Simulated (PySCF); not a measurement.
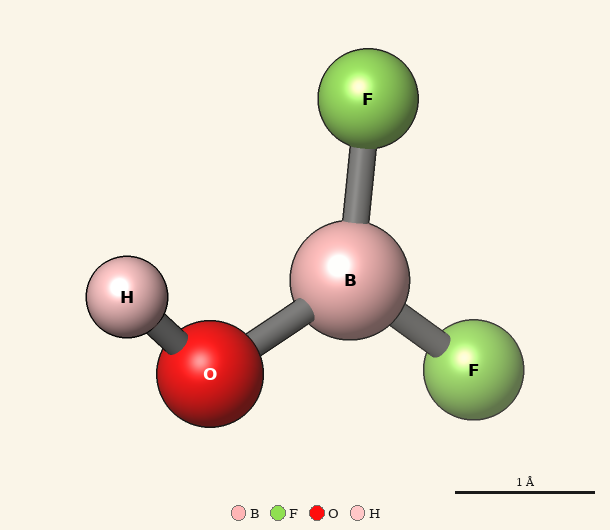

Distant atoms are faded towards the background colour. Computed geometry: PBE0-D4/def2-TZVP optimisation. No frequency run is at hand to confirm it as a minimum. Masses are those of the most abundant isotopes; constants are for the rigid equilibrium geometry.

Classify the rotor and give the rotational constants (MHz).

Answer. An asymmetric top (Cs): A = 10324, B = 10083, C = 5101 MHz. Ray's parameter κ is 0.91, close to the oblate limit.

Cost: the PBE0-D4/def2-TZVP relaxation behind this (5 atoms in its input) needed 42 s (wall time) on 4 threads of Intel Xeon at 2.5 GHz. The host was shared with other jobs, which can slow a run.
